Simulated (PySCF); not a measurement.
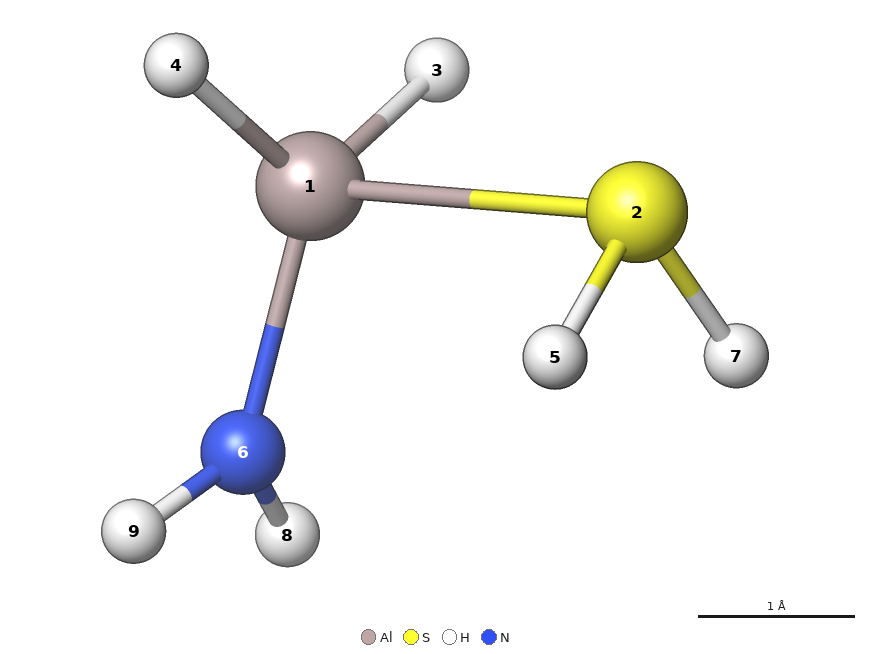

Atoms carry their numbers in the input. The computed structure is the end point of a PBE0-D4/def2-TZVP optimisation. No frequency run is at hand to confirm it as a minimum.

How are the neighbours of atom 6 arranged?

Answer. N6 has 3 neighbours (Al1 at 1.79, H8 at 1.01, H9 at 1.01 Å); the arrangement is trigonal planar.

How are the neighbours of atom 2 arranged?

Answer. S2 has 3 neighbours (Al1 at 2.62, H5 at 1.34, H7 at 1.34 Å); the arrangement is trigonal pyramidal.

Run time: the PBE0-D4/def2-TZVP run behind this (9 atoms in its input) took 3.6 min on 4 threads of Arm Neoverse V1. The host was shared with other jobs, which can slow a run.
